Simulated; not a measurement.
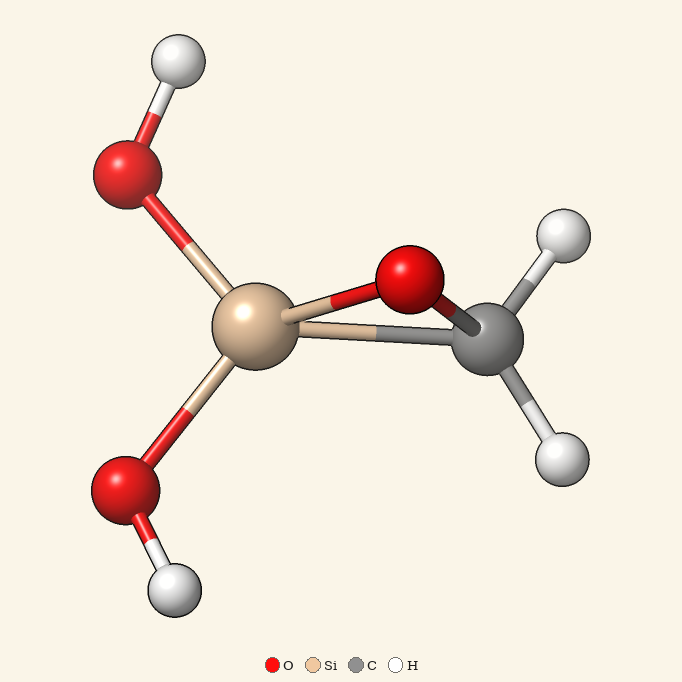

The picture shows the input geometry.

Input:

```yaml
crystal:
  periodic: [false, false, false]
  atoms:
    - {symbol: O, position_ang: [-0.867042, 0.308479, -1.725141]}
    - {symbol: Si, position_ang: [0.136662, 0.113299, -0.469694]}
    - {symbol: O, position_ang: [1.586385, -0.095020, -1.160015]}
    - {symbol: C, position_ang: [-0.329740, -0.425391, 1.175030]}
    - {symbol: O, position_ang: [-0.022295, 1.034071, 0.870333]}
    - {symbol: H, position_ang: [-1.770707, 0.553720, -1.520769]}
    - {symbol: H, position_ang: [2.342400, -0.135257, -0.572369]}
    - {symbol: H, position_ang: [0.375102, -0.841317, 1.892808]}
    - {symbol: H, position_ang: [-1.362264, -0.558887, 1.492816]}
basis:
  gaussian: {orbitals: "6-31G*"}
hamiltonian: {xc: {name: BLYP}, dispersion: d3bj}
md: {timestep: 0.5 fs, n_steps: 50, ensemble: nvt_langevin, temperature: 500, initial_velocities: maxwell_boltzmann, friction: 0.01, seed: 349}
```

Command:

```sh
dft run in.yaml --threads 2 --pin off --events-out ev --progress --plain --max-ram 4352MiB
```

What the program printed (its end):

```
mean field -15119.78823045 eV, -555.6419689086 hartree, gradient 1.3e-5 eV, S^2 0.000000; 1 other end points of the search recorded, 0 dependent functions left out
the calculation of the forces begins
reference -15119.78851724 eV, -555.6419794478 hartree; 24, 24 occupied and 63, 63 virtual orbitals, 954 factors
md step    50: t =    25.00 fs  T =   223.1 K  F+E_penalty+E_count = -15120.13415791 eV  E_kin = 0.259484 eV  (28 SCF iters)
Total energy: -15120.13444470 eV, -555.6546920475 hartree
Atom 0 at    -0.902585     0.288989    -1.837265 Å, force     1.163097    -0.243732     1.226982 eV/Å
Atom 1 at     0.149117     0.102466    -0.499899 Å, force    -0.374511     1.359010     0.791278 eV/Å
Atom 2 at     1.690004     0.069945    -1.123033 Å, force    -0.237239    -0.669699    -0.090316 eV/Å
Atom 3 at    -0.257816    -0.642004     1.146549 Å, force    -0.134204     1.047124     0.778299 eV/Å
Atom 4 at     0.037753     1.026645     0.958109 Å, force    -0.552930    -1.916885    -1.392907 eV/Å
Atom 5 at    -1.697717     0.748262    -1.525787 Å, force    -0.617086     0.244660    -0.005227 eV/Å
Atom 6 at     2.124945    -0.694474    -0.689707 Å, force     0.426586     0.082843    -0.104840 eV/Å
Atom 7 at     0.472321    -1.030780     1.910214 Å, force    -0.433595     0.195902    -0.759753 eV/Å
Atom 8 at    -1.312688    -0.732526     1.529120 Å, force     0.759883    -0.099222    -0.443516 eV/Å
Dipole moment:    -0.198051    -0.485661     0.162991 e Å
```

The calculation finished and met its thresholds.

Run time: the run behind this (9 atoms in its input) took 77 s of wall time on 2 threads of Arm Neoverse V1. The host was shared, so the time is rough. The program was a development build.
